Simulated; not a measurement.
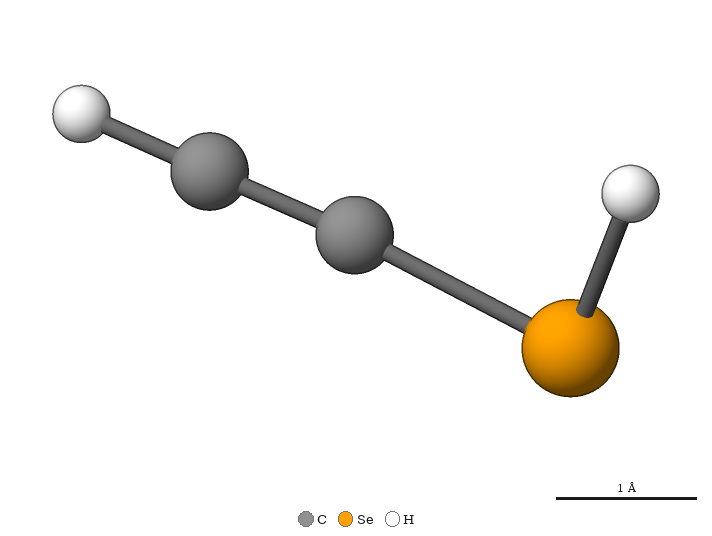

Starting geometry of the run.

Input file:

```yaml
crystal:
  periodic: [false, false, false]
  atoms:
    - {symbol: C, position_ang: [-0.892410, -0.954207, 0.073468]}
    - {symbol: C, position_ang: [0.044535, -0.202971, 0.147819]}
    - {symbol: Se, position_ang: [1.521435, 0.843994, 0.362050]}
    - {symbol: H, position_ang: [-1.726061, -1.612215, 0.000184]}
    - {symbol: H, position_ang: [1.102402, 1.851699, -0.624921]}
basis:
  gaussian: {orbitals: "6-31G*"}
hamiltonian: {xc: {name: r2SCAN}}
md: {timestep: 1 fs, n_steps: 20, ensemble: nvt_nose_hoover, temperature: 1500, initial_velocities: maxwell_boltzmann, seed: 160}
```

It was started with:

```sh
dft run in.yaml --threads 2 --pin off --events-out ev --progress --plain --max-ram 4352MiB
```

What the program printed (its end):

```
mean field -67443.24396703 eV, -2478.4935011158 hartree, gradient 1.6e-5 eV, S^2 0.000000; 1 other end points of the search recorded, 0 dependent functions left out
the calculation of the forces begins
reference -67443.24397396 eV, -2478.4935013705 hartree; 24, 24 occupied and 45, 45 virtual orbitals, 782 factors
md step    20: t =    20.00 fs  T =   313.8 K  F+E_penalty+E_count = -67443.24396703 eV  E_kin = 0.121669 eV  conserved = -67443.12646641 eV  (47 SCF iters)
Total energy: -67443.24397396 eV, -2478.4935013705 hartree
Atom 0 at    -0.963272    -1.008799     0.165910 Å, force     4.457475     3.603204    -1.060768 eV/Å
Atom 1 at     0.057461    -0.240111    -0.068108 Å, force    -4.343639    -2.896777     1.810133 eV/Å
Atom 2 at     1.532145     0.854652     0.376058 Å, force    -0.952500    -0.185862    -0.872638 eV/Å
Atom 3 at    -1.917637    -1.519641     0.278851 Å, force     0.677697     0.148461    -0.277821 eV/Å
Atom 4 at     1.145215     2.017160    -0.529605 Å, force     0.160967    -0.669026     0.401093 eV/Å
Dipole moment:    -0.084072     0.139596    -0.001689 e Å
```

The run converged.

The calculation behind this (5 atoms in its input) took 29 s on 2 threads of AMD EPYC 7B13. The host was shared, and the program was a development build.
